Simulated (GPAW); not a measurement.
**Ballistic transport through a Sn chain with a Si atom on top of one atom, from relaxation to T(E)**

How well does a Sn chain with a Si atom on top of one atom conduct once its atoms have relaxed, and how much do cheaper levels lose?

Calculated with GPAW 26.7.0; GPAW LCAO, PAW setups; relaxation of the junction within the symmetry of its start, lead ends held, in the first sound run; inputs show where later runs differ.

### 1. Starting point

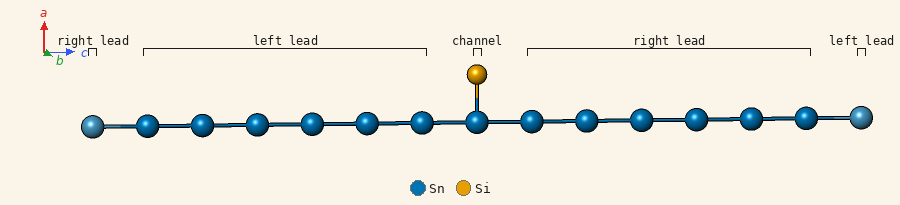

The starting structure, seen from the side, with the c axis across the page (tin blue, silicon orange). Some periodic images of atoms are drawn too.

The cell holds 14 atoms: 13 Sn and 1 Si. Its edges and angles: a = 9.000 Å, b = 9.000 Å, c = 35.750 Å, α = 90.0°, β = 90.0°, γ = 90.0°. Regions: left lead, 6 atoms (6 Sn); channel, 2 atoms (1 Sn and 1 Si); right lead, 6 atoms (6 Sn). Vacuum lies along a and b. The structure is stacked along c, and the current runs across the ab planes.

### 2. Relaxation

Transmission follows bond lengths closely, so the atoms between the held lead ends are relaxed first, within whatever symmetry the start has.

run.py

```python
import json
from ase import Atoms
from ase.constraints import FixAtoms
from ase.optimize import BFGS
from gpaw import GPAW, FermiDirac

device = Atoms(
    ['Sn', 'Sn', 'Sn', 'Sn', 'Sn', 'Sn', 'Sn', 'Si', 'Sn', 'Sn', 'Sn', 'Sn', 'Sn', 'Sn'],
    positions=[
        [4.50000, 4.50000, 1.37500],
        [4.50000, 4.50000, 4.12500],
        [4.50000, 4.50000, 6.87500],
        [4.50000, 4.50000, 9.62500],
        [4.50000, 4.50000, 12.37500],
        [4.50000, 4.50000, 15.12500],
        [4.50000, 4.50000, 17.87500],
        [6.86960, 4.50000, 17.87500],
        [4.50000, 4.50000, 20.62500],
        [4.50000, 4.50000, 23.37500],
        [4.50000, 4.50000, 26.12500],
        [4.50000, 4.50000, 28.87500],
        [4.50000, 4.50000, 31.62500],
        [4.50000, 4.50000, 34.37500]],
    cell=[[9.0, 0.0, 0.0], [0.0, 9.0, 0.0], [0.0, 0.0, 35.75]],
    pbc=True)

device.set_constraint(FixAtoms([0, 1, 2, 3, 4, 9, 10, 11, 12, 13]))
device.calc = GPAW(mode='lcao', basis='dzp', xc='PBE', h=0.18,
                   kpts={'size': (1, 1, 2), 'gamma': True},
                   symmetry={'tolerance': 1e-3, 'extra_ids': [1, 1, 1, 1, 1, 0, 0, 0, 0, 1, 1, 1, 1, 1]},
                   occupations=FermiDirac(0.1), maxiter=250,
                   mixer=dict(beta=0.1, nmaxold=8, weight=100.0),
                   convergence=dict(density=0.0001), txt='relax.txt')
path = []
opt = BFGS(device, maxstep=0.15)
opt.attach(lambda: path.append((device.get_potential_energy(), device.positions.tolist(), device.get_forces().tolist())))
relaxed = bool(opt.run(fmax=0.05, steps=50))
json.dump(dict(relaxed=relaxed, path=path, positions=device.positions.tolist(), moments=device.get_magnetic_moments().tolist(),
               forces=device.get_forces(apply_constraint=False).tolist()), open('result.json', 'w'))
```

Run with:

```
> OMP_NUM_THREADS=1 OPENBLAS_NUM_THREADS=1 python run.py
```

The program printed:

```text
Step          Energy          fmax
BFGS:    0      -33.205049        2.175647
BFGS:    1      -33.296702        1.535598
BFGS:    2      -33.394152        0.610445
BFGS:    3      -33.417520        0.469524
BFGS:    4      -33.449434        0.857293
BFGS:    5      -33.526091        1.319263
BFGS:    6      -33.627240        1.623554
BFGS:    7      -33.763389        1.786345
BFGS:    8      -34.141072        1.837336
BFGS:    9      -34.486145        1.868375
BFGS:   10      -34.763047        1.771997
BFGS:   11      -34.907475        1.272069
BFGS:   12      -34.952943        1.176092
BFGS:   13      -35.037766        0.941081
BFGS:   14      -35.113498        0.826758
BFGS:   15      -35.226208        0.468886
BFGS:   16      -35.257352        0.103200
BFGS:   17      -35.259855        0.019305
```

Wall time 13 min (1 thread of Arm Neoverse V1, shared host); peak memory 1.6 GiB.

Step by step:

```csv
step,energy less that of the first step (eV),largest force (eV/Å)
1,0.0000,2.1756
2,-0.0895,1.5356
3,-0.1824,0.6104
4,-0.2038,0.4695
5,-0.2334,0.8573
6,-0.3069,1.3193
7,-0.4069,1.6236
8,-0.5468,1.7863
9,-0.9381,1.8373
10,-1.2911,1.8684
11,-1.5673,1.7720
12,-1.7050,1.2721
13,-1.7521,1.1761
14,-1.8399,0.9411
15,-1.9170,0.8268
16,-2.0309,0.4689
17,-2.0625,0.1032
18,-2.0653,0.0193
```

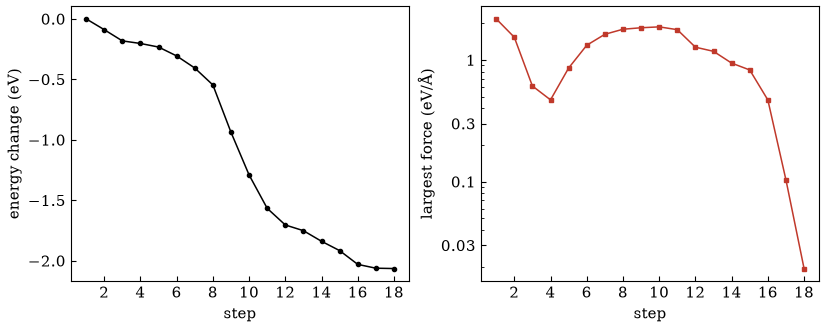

Energy and largest force along the relaxation.

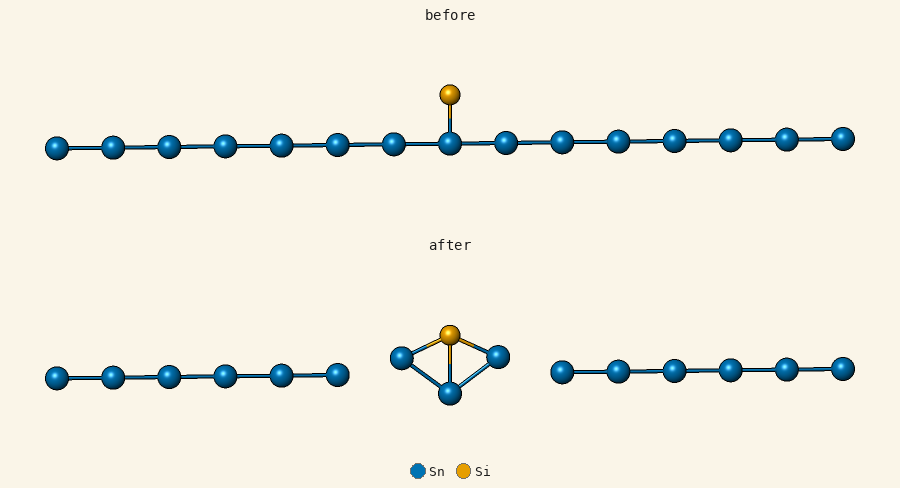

The structure before and after the relaxation, drawn at the same scale.

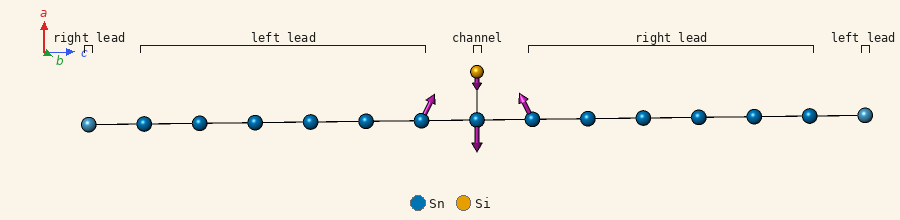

Displacements in the relaxation, exaggerated; the longest in the cell stands for 0.97 Å. Some periodic images of atoms are drawn too.

The atoms that moved most (Å):

```
atom      dx     dy      dz  length
 Sn7  -0.969  0.000   0.000   0.969
 Sn9   0.776  0.000  -0.387   0.867
 Sn6   0.776  0.000   0.387   0.867
 Si8  -0.504  0.000   0.000   0.504
```

The relaxation lowered the energy of the cell by 2.07 eV (energies extrapolated to zero smearing; the optimiser's log prints free energies). The largest force left on a free atom is 0.019 eV/Å.

### 3. GPAW, dzp

Localised orbitals split the wire into layers that couple to their neighbours alone, which is what the Green's function method needs; double zeta with polarisation is the usual level for numbers.

This step: GPAW LCAO, PAW setups; Landauer transmission from Green's functions with principal layers (ASE), zero bias (GPAW 26.7.0).

run.py

```python
import json
import numpy as np
from ase import Atoms
from ase.transport.calculators import TransportCalculator
from gpaw import GPAW, FermiDirac
from gpaw.lcao.tools import get_lcao_hamiltonian
from scipy.linalg import eigh

# The junction with lead layers at both ends, along the third cell vector
device = Atoms(
    ['Sn', 'Sn', 'Sn', 'Sn', 'Sn', 'Sn', 'Sn', 'Si', 'Sn', 'Sn', 'Sn', 'Sn', 'Sn', 'Sn'],
    positions=[
        [4.50000, 4.50000, 1.37500],
        [4.50000, 4.50000, 4.12500],
        [4.50000, 4.50000, 6.87500],
        [4.50000, 4.50000, 9.62500],
        [4.50000, 4.50000, 12.37500],
        [5.27623, 4.50000, 15.51214],
        [3.53070, 4.50000, 17.87500],
        [6.36545, 4.50000, 17.87500],
        [5.27623, 4.50000, 20.23786],
        [4.50000, 4.50000, 23.37500],
        [4.50000, 4.50000, 26.12500],
        [4.50000, 4.50000, 28.87500],
        [4.50000, 4.50000, 31.62500],
        [4.50000, 4.50000, 34.37500]],
    cell=[[9.0, 0.0, 0.0], [0.0, 9.0, 0.0], [0.0, 0.0, 35.75]],
    pbc=True)

# One principal layer of the lead: the first 3 atoms of the device
lead = Atoms(
    ['Sn', 'Sn', 'Sn'],
    positions=[
        [4.50000, 4.50000, 1.37500],
        [4.50000, 4.50000, 4.12500],
        [4.50000, 4.50000, 6.87500]],
    cell=[[9.0, 0.0, 0.0], [0.0, 9.0, 0.0], [0.0, 0.0, 8.25]],
    pbc=True)

settings = dict(mode='lcao', basis='dzp', xc='PBE', h=0.2,
                occupations=FermiDirac(0.1), maxiter=250,
                mixer=dict(beta=0.1, nmaxold=8, weight=100.0),
                convergence=dict(density=0.0001))
energies = np.arange(-2, 2 + 1e-9, 0.025)
eta = 0.0001
n1, n2 = 1, 1
# k and -k transmit alike, so half of the mesh across the current serves
mesh = [(i, j) for i in range(n1) for j in range(n2) if (i, j) <= (-i % n1, -j % n2)]
weights = np.array([1 if (i, j) == (-i % n1, -j % n2) else 2 for i, j in mesh]) / (n1 * n2)

# [... helper functions left out ...]
fermi_lead = ground_state(lead, (1, 1, 14), 'lead.txt')
fermi_device = ground_state(device, (1, 1, 2), 'device.txt')
# [... loop over the mesh left out, but for ...]
        # Shift the lead onto the potential of the device's first layer
        shift = ((H[:, 0, 0] - H0[:, 0, 0]) / S0[0, 0]).real.mean()
# [...]
kT = 8.617333e-5 * 300
bias = [0.1, 0.2, 0.5, 1.0, 1.5, 2.0]
# [... integrals and printing left out ...]
```

The program printed:

```text
basis functions: device 312, principal layer 69
Fermi level: lead -2.9469 eV, device -2.7959 eV; lead shifted by -0.0033 eV
largest coupling past the next layer 3.84e-07 eV, largest misfit of the first layer 0.054 eV
  E-E_F (eV)   T (one spin)  [channel counts left out]
    -2.000    7.7324e-01
    -1.975    7.8438e-01
    -1.950    7.9546e-01
    -1.925    8.0646e-01
    -1.900    8.1736e-01
    -1.875    8.2814e-01
    -1.850    8.3877e-01
    -1.825    8.4924e-01
    -1.800    8.5951e-01
    -1.775    8.6956e-01
    -1.750    8.7937e-01
    -1.725    8.8891e-01
    -1.700    8.9816e-01
    -1.675    9.0708e-01
    -1.650    9.1567e-01
    -1.625    9.2389e-01
[...]
1.825    1.5379e+00
     1.850    1.5302e+00
     1.875    1.5257e+00
     1.900    1.5244e+00
     1.925    1.5262e+00
     1.950    1.5309e+00
     1.975    1.5384e+00
     2.000    1.5484e+00
conductance at 300 K: 1.2693 G0 a cell; thermopower -7.447 uV/K
current from the zero-bias T(E) at 0.1 V: 9.8319 uA
current from the zero-bias T(E) at 0.2 V: 19.651 uA
current from the zero-bias T(E) at 0.5 V: 49.023 uA
current from the zero-bias T(E) at 1.0 V: 97.34 uA
current from the zero-bias T(E) at 1.5 V: 139.45 uA
current from the zero-bias T(E) at 2.0 V: 176.1 uA
```

It took 68 s on 1 thread; peak memory 1.2 GiB.

This step gave:

| Item | Value |
| --- | --- |
| conductance | 1.269 G₀ |
| thermopower | -7.447 μV/K |
| largest coupling past the next principal layer | 3.84e-7 eV |
| largest misfit of the first principal layer | 0.05423 eV |
| shift that aligns the lead | -0.003329 eV |
| basis functions of the junction | 312 |
| basis functions of a principal layer | 69 |
| transmission at the Fermi level (one spin) | 1.270 |

One spin. Transmission, zone mean against energy, zero at the Fermi level:

| energy (eV) | transmission, zone mean |
| --- | --- |
| -2.000 | 0.773 |
| -1.800 | 0.860 |
| -1.600 | 0.932 |
| -1.400 | 0.980 |
| -1.300 | 0.998 |
| -1.200 | 0.0999 |
| -1.175 | 0.266 |
| -1.000 | 0.535 |
| -0.800 | 0.658 |
| -0.600 | 0.721 |
| -0.400 | 0.805 |
| -0.200 | 1.00 |
| 0.000 | 1.27 |
| 0.200 | 1.52 |
| 0.400 | 1.71 |
| 0.600 | 1.49 |
| 0.800 | 1.26 |
| 1.000 | 1.26 |
| 1.200 | 1.49 |
| 1.400 | 1.78 |
| 1.450 | 1.86 |
| 1.600 | 1.73 |
| 1.800 | 1.55 |
| 2.000 | 1.55 |

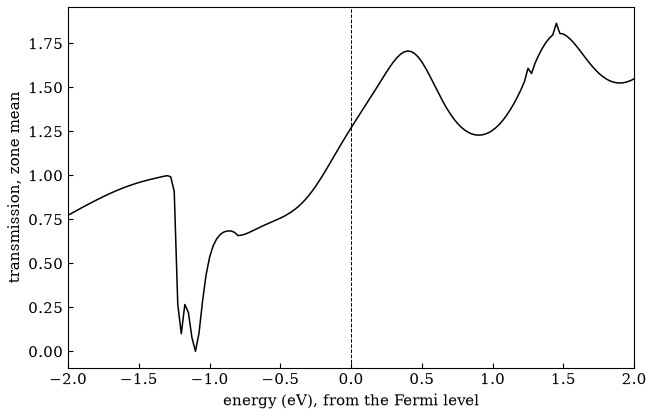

Transmission, zone mean against energy.

Not self-consistent under bias; the bias window is split evenly. Current through one cell, from the zero-bias transmission against bias:

| bias (V) | current through one cell, from the zero-bias transmission (μA) |
| --- | --- |
| 0.100 | 9.83 |
| 0.200 | 19.7 |
| 0.500 | 49.0 |
| 1.000 | 97.3 |
| 1.500 | 139 |
| 2.000 | 176 |

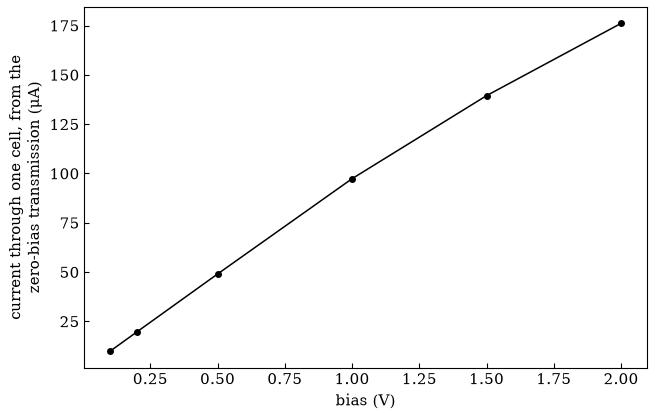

Current through one cell, from the zero-bias transmission, plotted against bias.

Transmission of the three most open eigenchannels against energy, zero at the Fermi level:

| energy (eV) | channel 1 | channel 2 | channel 3 |
| --- | --- | --- | --- |
| -2.000 | 0.773 | 0 | 0 |
| -1.800 | 0.860 | 0 | 0 |
| -1.600 | 0.932 | 0 | 0 |
| -1.400 | 0.980 | 0 | 0 |
| -1.200 | 0.0999 | 0 | 0 |
| -1.000 | 0.535 | 0 | 0 |
| -0.800 | 0.655 | 0.00151 | 9.7e-4 |
| -0.600 | 0.650 | 0.0420 | 0.0297 |
| -0.400 | 0.641 | 0.116 | 0.0476 |
| -0.200 | 0.632 | 0.297 | 0.0717 |
| 0.000 | 0.632 | 0.546 | 0.0927 |
| 0.200 | 0.800 | 0.623 | 0.101 |
| 0.400 | 0.998 | 0.601 | 0.108 |
| 0.600 | 0.786 | 0.582 | 0.127 |
| 0.800 | 0.577 | 0.508 | 0.173 |
| 1.000 | 0.611 | 0.382 | 0.263 |
| 1.200 | 0.762 | 0.372 | 0.353 |
| 1.400 | 0.989 | 0.429 | 0.360 |
| 1.600 | 0.851 | 0.451 | 0.425 |
| 1.800 | 0.544 | 0.541 | 0.464 |
| 2.000 | 0.738 | 0.475 | 0.336 |

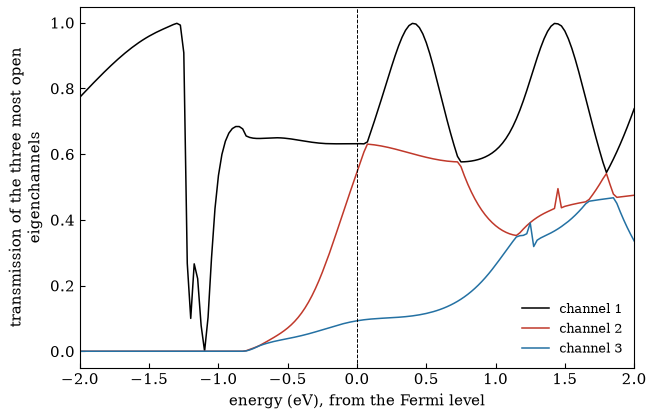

Transmission of the three most open eigenchannels against energy.

Couplings past the next layer reach 3.8e-7 eV, small enough to drop; the matrix elements of the cell's first layer differ from the bulk lead's by up to 0.054 eV. That layer keeps its own values in the calculation, and only beyond it is the lead taken as perfect. The Fermi levels of lead and junction count from different zeros of potential, one for each periodic cell; with both set to zero, the small remaining shift is what aligns them. By hand: G = 1.269 × 77.48 μS = 98.3 μS, a resistance of 10.2 kΩ; at 0.1 V a linear junction would pass 9.83 μA, and the integral over the bias window gives 9.83 μA. Mott's formula, S = -(π²/3)(k_B²T/e) d ln T/dE, has the prefactor 7.33 μV/K·eV at 300 K; T = 1.238 at -0.025 eV and 1.302 at 0.025 eV give a slope of 1.01 per eV and S = -7.39 μV/K, beside -7.45 μV/K from the thermal integral, which interpolates the same grid.

### 4. Single-zeta polarised basis

One radial function a shell plus polarisation makes the matrices smaller; the question is what that costs.

Changes to run.py since step 3:

```diff
@@ -39,3 +39,3 @@
 
-settings = dict(mode='lcao', basis='dzp', xc='PBE', h=0.2,
+settings = dict(mode='lcao', basis='szp(dzp)', xc='PBE', h=0.2,
                 occupations=FermiDirac(0.1), maxiter=250,
```

The program printed:

```text
basis functions: device 191, principal layer 42
Fermi level: lead -3.2113 eV, device -3.0256 eV; lead shifted by -0.0018 eV
largest coupling past the next layer 3.63e-07 eV, largest misfit of the first layer 0.059 eV
  E-E_F (eV)   T (one spin)  channels
    -2.000    8.1906e-01    1.0000
    -1.975    8.2984e-01    1.0000
    -1.950    8.4044e-01    1.0000
    -1.925    8.5085e-01    1.0000
    -1.900    8.6106e-01    1.0000
    -1.875    8.7105e-01    1.0000
    -1.850    8.8081e-01    1.0000
    -1.825    8.9032e-01    1.0000
    -1.800    8.9956e-01    1.0000
    -1.775    9.0852e-01    1.0000
    -1.750    9.1716e-01    1.0000
    -1.725    9.2548e-01    1.0000
    -1.700    9.3345e-01    1.0000
    -1.675    9.4107e-01    1.0000
    -1.650    9.4830e-01    1.0000
    -1.625    9.5514e-01    1.0000
[...]
1.825    1.4310e+00    3.0000
     1.850    1.4231e+00    3.0000
     1.875    1.4186e+00    3.0000
     1.900    1.4175e+00    3.0000
     1.925    1.4196e+00    3.0000
     1.950    1.4250e+00    3.0000
     1.975    1.4336e+00    3.0000
     2.000    1.4451e+00    3.0000
conductance at 300 K: 1.2637 G0 a cell; thermopower -7.783 uV/K
current from the zero-bias T(E) at 0.1 V: 9.7891 uA
current from the zero-bias T(E) at 0.2 V: 19.566 uA
current from the zero-bias T(E) at 0.5 V: 48.815 uA
current from the zero-bias T(E) at 1.0 V: 96.961 uA
current from the zero-bias T(E) at 1.5 V: 138.55 uA
current from the zero-bias T(E) at 2.0 V: 173.35 uA
```

Wall time 48 s (1 thread); peak memory 1.2 GiB.

This step gave:

```
conductance                                             : 1.264 G₀
thermopower                                             : -7.783 μV/K
largest coupling past the next principal layer          : 3.63e-7 eV
largest misfit of the first principal layer             : 0.05928 eV
shift that aligns the lead                              : -0.001801 eV
basis functions of the junction                         : 191
basis functions of a principal layer                    : 42
transmission at the Fermi level (one spin)              : 1.265
open channels of the lead at the Fermi level (one spin) : 3
```

One spin. The transmission, zone mean by energy, zero at the Fermi level:

| energy (eV) | transmission, zone mean |
| --- | --- |
| -2.000 | 0.819 |
| -1.800 | 0.900 |
| -1.600 | 0.962 |
| -1.400 | 0.997 |
| -1.375 | 0.999 |
| -1.200 | 0.512 |
| -1.175 | 0.624 |
| -1.000 | 0.295 |
| -0.800 | 0.637 |
| -0.600 | 0.699 |
| -0.400 | 0.790 |
| -0.200 | 0.986 |
| 0.000 | 1.26 |
| 0.200 | 1.53 |
| 0.400 | 1.71 |
| 0.600 | 1.49 |
| 0.800 | 1.25 |
| 1.000 | 1.25 |
| 1.200 | 1.48 |
| 1.400 | 1.75 |
| 1.450 | 1.77 |
| 1.600 | 1.64 |
| 1.800 | 1.44 |
| 2.000 | 1.45 |

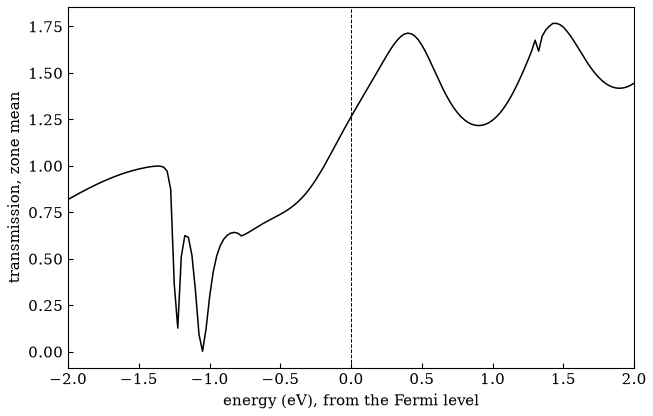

Transmission, zone mean, plotted against energy.

Crossings of the lead's bands, unfolded to its shortest repeat. Table of open channels, zone mean by energy, zero at the Fermi level:

```csv
energy (eV),"open channels, zone mean"
-2.000,1
-1.500,1
-1.000,1
-0.500,3
0.000,3
0.500,3
1.000,3
1.500,3
2.000,3
```

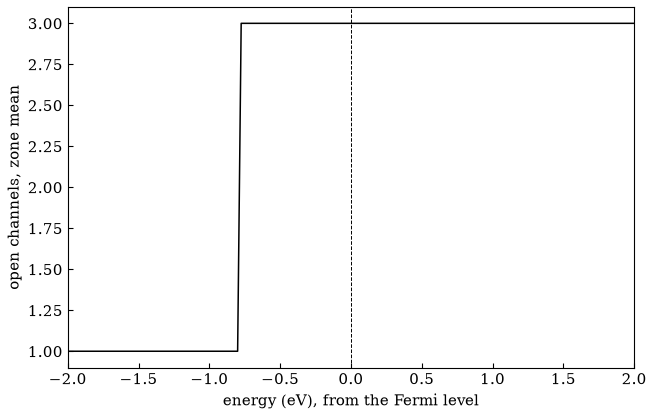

Open channels, zone mean, plotted against energy.

Not self-consistent under bias; the bias window is split evenly. Table of current through one cell, from the zero-bias transmission by bias:

| bias (V) | current through one cell, from the zero-bias transmission (μA) |
| --- | --- |
| 0.100 | 9.79 |
| 0.200 | 19.6 |
| 0.500 | 48.8 |
| 1.000 | 97.0 |
| 1.500 | 139 |
| 2.000 | 173 |

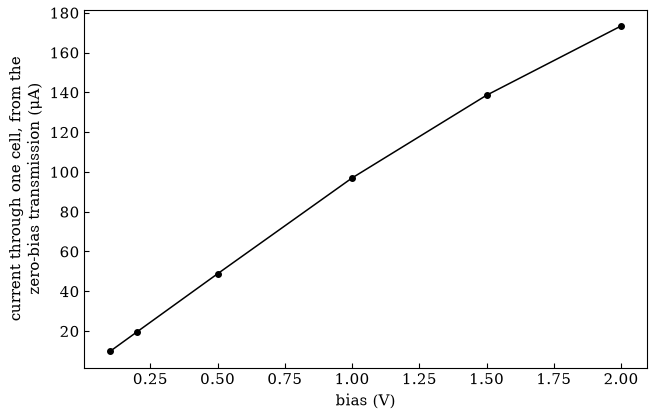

Current through one cell, from the zero-bias transmission against bias.

Table of transmission of the three most open eigenchannels by energy, zero at the Fermi level:

```csv
energy (eV),channel 1,channel 2,channel 3
-2.000,0.819,0,0
-1.800,0.900,0,0
-1.600,0.962,0,0
-1.400,0.997,0,0
-1.200,0.512,0,0
-1.000,0.295,0,0
-0.800,0.637,2.1e-9,1.3e-9
-0.600,0.632,0.0392,0.0273
-0.400,0.632,0.112,0.0462
-0.200,0.629,0.287,0.0707
0.000,0.632,0.540,0.0930
0.200,0.798,0.626,0.102
0.400,0.998,0.607,0.109
0.600,0.775,0.590,0.129
0.800,0.588,0.485,0.175
1.000,0.626,0.354,0.266
1.200,0.785,0.380,0.317
1.400,0.997,0.438,0.316
1.600,0.803,0.465,0.372
1.800,0.488,0.480,0.475
2.000,0.656,0.492,0.297
```

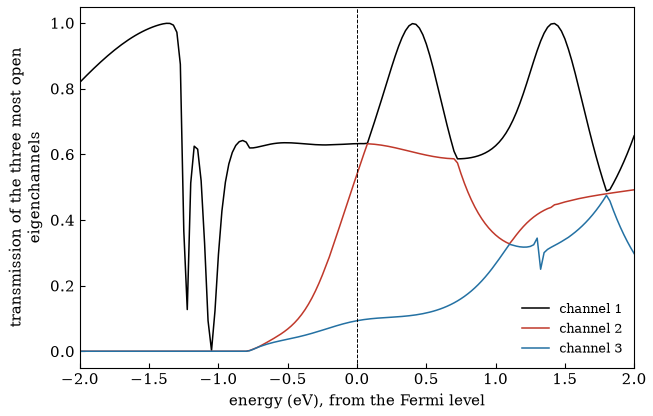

Transmission of the three most open eigenchannels, plotted against energy.

The conductance, 1.26 G₀, lies 0.4 % below that of the dzp run.

(Part 1 of 2 ends here.)

[Logs are printed without paths, hosts, clocks, repeated set-up lines and the standing remarks that a program may print on its own settings, such as how far it seeks lower states.]

[Hosts, paths, dates, database ids (printed as entryN), source tags and the programs' standing remarks are cut or masked in the printed files.]
